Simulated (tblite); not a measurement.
# C3H12Al2O2: the cost of one run

The runs use tblite 0.8.0 and PySCF 2.14.0, with density-fitted response routines of our own; the level of theory stands in each step. All values are computed, except where a source is named. Atoms count from 0, in the outputs and in this text.

**1. The starting structure**

19 atoms, charge 0, multiplicity 1; geometry from: force field or distance geometry start.

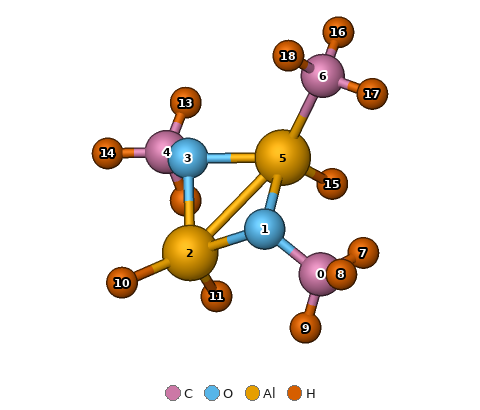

The starting geometry (carbon pink, oxygen blue, aluminium amber, hydrogen orange), atoms numbered.

**2. Relaxing the molecule with GFN2-xTB**

Job settings and geometry (Å):

```
{"job": {"kind": "relax", "xc": "GFN2-xTB", "basis": "xTB"}, "charge": 0, "multiplicity": 1}
C     -1.500300     1.765200    -0.351200
O     -0.837500     0.977000     0.533600
Al     0.971700     1.290200     0.742500
O      1.138300    -0.539100     0.771300
C      2.352900    -0.874600     0.209200
Al    -0.322100    -0.587700    -0.306400
C     -1.673900    -1.968100     0.026000
H     -1.621500     1.209200    -1.304600
H     -2.515400     1.935700     0.054400
H     -0.981100     2.712100    -0.515300
H      1.383000     2.039400     2.068600
H      1.636900     1.834700    -0.605700
H      2.562900    -0.085000    -0.539000
H      2.358600    -1.894300    -0.217700
H      3.113500    -0.789300     1.017400
H     -0.083000    -0.357800    -1.833700
H     -1.476400    -2.911100    -0.498600
H     -2.647100    -1.590600    -0.372100
H     -1.869400    -2.156600     1.113700
```

Run with:

```sh
> OMP_NUM_THREADS=1 python probes_run.py task.json out
```

This one command runs all jobs of the session in turn.

Q: Estimate the wall time and peak memory of this first job on 1 thread of Arm Neoverse N1, shared host.

About 1.6 s, with a peak of 0.18 GiB.
